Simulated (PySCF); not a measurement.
**What a change does: NMR shielding calculation on C4H6F2**

System: C4H6F2.
Method of run A: GIAO HF/pcSseg-2 NMR shielding, non-relativistic, gas phase (PySCF 2.14.0).

The geometry comes from this level: PBE0-D3(BJ)/def2-SVP. Text and figures count atoms from 1; the logs count them from 0 in places.

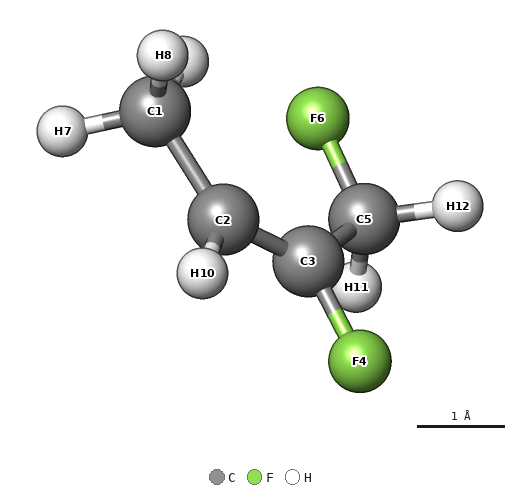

Fig. 1: The structure (ball-and-stick view, seen at a tilt; atoms are numbered from 1 in the order of the input). Bond lengths as drawn: C–C 1.33 to 1.50 Å, C–F 1.35 to 1.36 Å and C–H 1.09 to 1.11 Å.

**Input file, run A**
```
{"job": {"kind": "nmr", "xc": "HF", "basis": "pcSseg-2", "pop": false}, "charge": 0, "multiplicity": 1}
C      1.625593    -0.558693    -0.347792
C      0.591314     0.499830    -0.539981
C     -0.687538     0.486541    -0.171702
F     -1.463178     1.554970    -0.433631
C     -1.531656    -0.534010     0.525594
F     -0.862696    -1.684124     0.825930
H      2.017063    -0.897681    -1.321112
H      2.485537    -0.155312     0.211742
H      1.240008    -1.429587     0.191963
H      0.900506     1.420207    -1.048680
H     -2.395515    -0.774057    -0.120671
H     -1.929267    -0.090969     1.456643
```

The first line tells a small driver script what to run in PySCF; the rest is the geometry in Å.

Command:
```bash
OMP_NUM_THREADS=1 python <driver script> task.json out
```

Hardware: 1 CPU thread, shared host.

**Output (run A)**
```
final grid: 100272 points
cycle   1  E = -353.8157436435  dE =  1.047e+00  |g| = 7.387e-01  |ddm| = 2.379e+00
cycle   2  E = -353.9073899467  dE = -9.165e-02  |g| = 4.395e-01  |ddm| = 5.815e-01
cycle   3  E = -353.9387050330  dE = -3.132e-02  |g| = 7.174e-02  |ddm| = 2.308e-01
cycle   4  E = -353.9402741710  dE = -1.569e-03  |g| = 1.789e-02  |ddm| = 7.719e-02
cycle   5  E = -353.9403772972  dE = -1.031e-04  |g| = 4.180e-03  |ddm| = 1.945e-02
cycle   6  E = -353.9403882609  dE = -1.096e-05  |g| = 1.881e-03  |ddm| = 7.440e-03
cycle   7  E = -353.9403899759  dE = -1.715e-06  |g| = 6.165e-04  |ddm| = 3.240e-03
cycle   8  E = -353.9403902060  dE = -2.301e-07  |g| = 2.758e-04  |ddm| = 9.893e-04
cycle   9  E = -353.9403902397  dE = -3.365e-08  |g| = 6.289e-05  |ddm| = 4.470e-04
cycle  10  E = -353.9403902427  dE = -3.022e-09  |g| = 2.102e-05  |ddm| = 1.550e-04
cycle  11  E = -353.9403902430  dE = -2.908e-10  |g| = 9.508e-06  |ddm| = 3.877e-05
converged SCF energy = -353.9403902430

GIAO shielding tensors (ppm)
atom      isotropic    diamagn.    paramagn.     s11        s22        s33       span
  0 C      182.638     233.470     -50.833    172.471    185.560    189.881     17.410
  1 C       77.648     254.235    -176.587    -30.646     98.578    165.013    195.659
  2 C       30.898     254.194    -223.295    -85.652     86.857     91.490    177.142
  3 F      357.238     468.567    -111.329    306.310    367.895    397.510     91.199
  4 C      116.348     230.586    -114.238     86.845     94.108    168.090     81.245
  5 F      454.369     469.009     -14.640    410.980    456.585    495.541     84.561
  6 H       30.183      27.623       2.559     25.972     27.463     37.113     11.140
  7 H       30.216      27.928       2.288     25.963     27.510     37.175     11.211
  8 H       29.014      29.023      -0.009     22.733     29.796     34.514     11.781
  9 H       26.114      31.292      -5.177     23.490     25.608     29.246      5.756
 10 H       27.015      27.493      -0.478     23.385     26.973     30.687      7.302
 11 H       26.989      27.809      -0.820     23.413     26.908     30.647      7.233
```

For run B the input was changed thus:
```diff
-"xc": "HF"
+"xc": "PBE"
```

How does run B compare with run A?

The total energies belong to different methods, so their difference says nothing on which is more stable or more accurate. The HOMO goes from −9.81 to −5.93 eV. The LUMO goes from 2.69 to −0.59 eV. The dipole moment goes from 0.25 to 0.17 D. Of all shieldings, the largest change is that of F4, by −76.9 ppm. The method changes from HF to PBE. Exact exchange removes part of the self-interaction error of semilocal functionals, which pushes filled and empty levels apart. The SCF takes 16 iterations against 11.

**Output (run B)**
```
coarse grid: 10240 points
cycle   1  E = -355.3403661220  dE =  5.471e-01  |g| = 7.185e-01  |ddm| = 2.355e+00
cycle   2  E = -355.0959074586  dE =  2.445e-01  |g| = 1.318e+00  |ddm| = 1.553e+00
cycle   3  E = -355.4222601658  dE = -3.264e-01  |g| = 2.497e-01  |ddm| = 1.129e+00
cycle   4  E = -355.4364848561  dE = -1.422e-02  |g| = 8.603e-02  |ddm| = 2.391e-01
cycle   5  E = -355.4378375167  dE = -1.353e-03  |g| = 3.210e-02  |ddm| = 7.084e-02
cycle   6  E = -355.4380427658  dE = -2.052e-04  |g| = 7.297e-03  |ddm| = 2.270e-02
cycle   7  E = -355.4380544796  dE = -1.171e-05  |g| = 1.055e-03  |ddm| = 5.098e-03
cycle   8  E = -355.4380546715  dE = -1.920e-07  |g| = 4.613e-04  |ddm| = 1.089e-03
final grid: 100272 points
cycle   9  E = -355.4402615924  dE = -1.494e-04  |g| = 1.260e-02  |ddm| = 5.552e-02
cycle  10  E = -355.4401916345  dE =  6.996e-05  |g| = 2.281e-02  |ddm| = 1.984e-02
cycle  11  E = -355.4402952662  dE = -1.036e-04  |g| = 3.156e-03  |ddm| = 1.290e-02
cycle  12  E = -355.4402968742  dE = -1.608e-06  |g| = 8.978e-04  |ddm| = 2.958e-03
cycle  13  E = -355.4402969910  dE = -1.168e-07  |g| = 4.711e-04  |ddm| = 8.263e-04
cycle  14  E = -355.4402970423  dE = -5.132e-08  |g| = 6.701e-05  |ddm| = 3.500e-04
cycle  15  E = -355.4402970432  dE = -8.910e-10  |g| = 3.279e-05  |ddm| = 5.656e-05
cycle  16  E = -355.4402970434  dE = -1.793e-10  |g| = 9.281e-06  |ddm| = 2.568e-05
converged SCF energy = -355.4402970434

GIAO shielding tensors (ppm)
atom      isotropic    diamagn.    paramagn.     s11        s22        s33       span
  0 C      169.292     238.904     -69.612    153.858    174.429    179.589     25.731
  1 C       68.755     255.684    -186.929    -21.904     81.314    146.854    168.758
  2 C       13.824     253.835    -240.011    -80.784     56.249     66.007    146.791
  3 F      280.357     468.660    -188.303    204.823    289.285    346.963    142.140
  4 C       91.165     234.307    -143.143     55.503     67.097    150.894     95.392
  5 F      420.499     471.471     -50.972    380.585    417.906    463.005     82.420
  6 H       29.612      27.906       1.706     25.678     27.294     35.864     10.186
  7 H       29.645      28.171       1.474     25.677     27.348     35.909     10.233
  8 H       28.384      29.616      -1.232     22.473     29.510     33.168     10.696
  9 H       25.743      31.422      -5.679     23.622     25.210     28.398      4.776
 10 H       25.996      27.494      -1.499     22.664     26.050     29.273      6.609
 11 H       25.969      27.764      -1.794     22.694     26.006     29.208      6.514
```

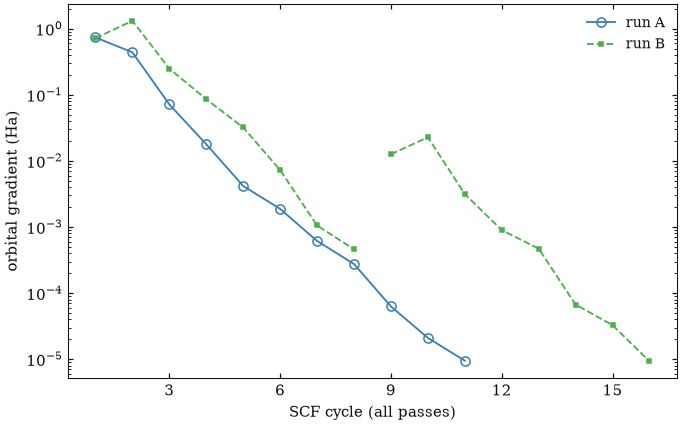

Fig. 2: Convergence of the two runs: orbital gradient against the SCF cycle. A break in a curve parts two SCF passes (coarse and final grid). Run A takes 11 cycles in all, and run B takes 16.

**The two runs side by side**

| quantity | run A | run B |
| --- | --- | --- |
| outcome | converged | converged |
| total energy (hartree) | −353.940390 | −355.440297 |
| HOMO (eV) | −9.81 | −5.93 |
| LUMO (eV) | 2.69 | −0.59 |
| dipole moment (D) | 0.25 | 0.17 |
| shielding of C1 (ppm) | 182.6 | 169.3 |
| shielding of C2 (ppm) | 77.6 | 68.8 |
| shielding of C3 (ppm) | 30.9 | 13.8 |
| shielding of F4 (ppm) | 357.2 | 280.4 |
| shielding of C5 (ppm) | 116.3 | 91.2 |
| shielding of F6 (ppm) | 454.4 | 420.5 |
| shielding of H12 (ppm) | 27.0 | 26.0 |
| SCF iterations | 11 | 16 |
| basis functions | 300 | 300 |
| wall time (shared host) | 29 s | 67 s |

Hardware for the timed runs behind this: one thread of Arm Neoverse V2. The machines were shared with other jobs.
